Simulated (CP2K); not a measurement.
# Silicon tetrafluoride: bond lengths and angles

Silicon tetrafluoride (SiF₄), its geometry optimised with PBE in CP2K.

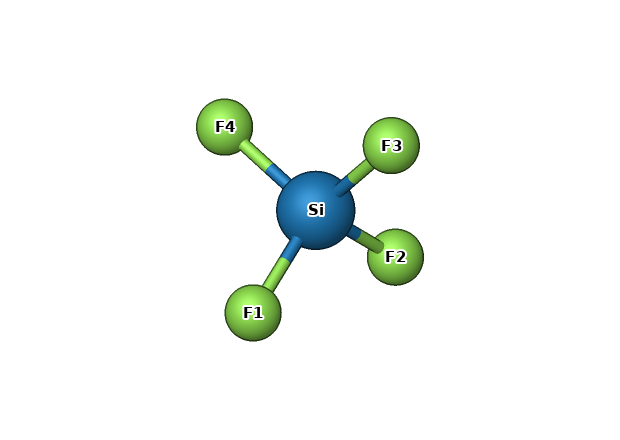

The atoms don't lie in one plane. All four bonds measure 1.571 Å. The four neighbours of Si form a tetrahedron.

| bond | length (Å) |
| --- | --- |
| F1–Si | 1.571 |
| Si–F2 | 1.569 |
| Si–F3 | 1.571 |
| Si–F4 | 1.572 |

| angle | degrees |
| --- | --- |
| F1–Si–F2 | 109.0 |
| F1–Si–F3 | 110.3 |
| F1–Si–F4 | 109.0 |
| F2–Si–F3 | 108.2 |
| F2–Si–F4 | 110.5 |
| F3–Si–F4 | 109.8 |

The run (CP2K, relaxation, PBE, F4Si, 5 atoms, basis TZV2P-MOLOPT) took 83 s on 2 threads of Arm Neoverse V1, shared host.
